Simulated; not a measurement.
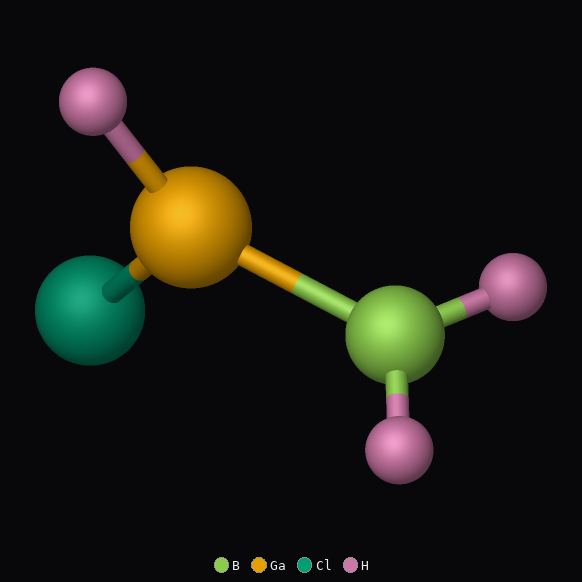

Computed geometry: PBE0-D4/def2-TZVP optimisation. No frequency run is at hand to confirm it as a minimum.

Give the structural formula.

SMILES: [BH2][GaH][Cl]

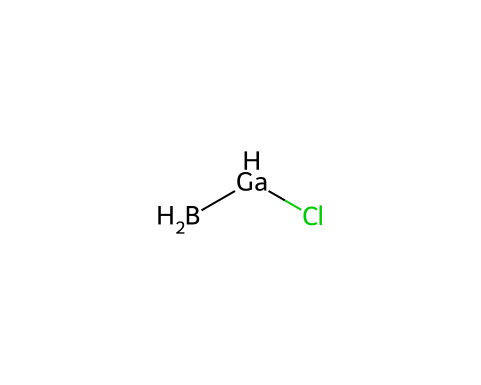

Run time: the PBE0-D4/def2-TZVP relaxation behind this (6 atoms in its input) took 27 s (wall time) on 2 threads of Arm Neoverse V2. The host was shared, so the time is rough. The program was a development build.
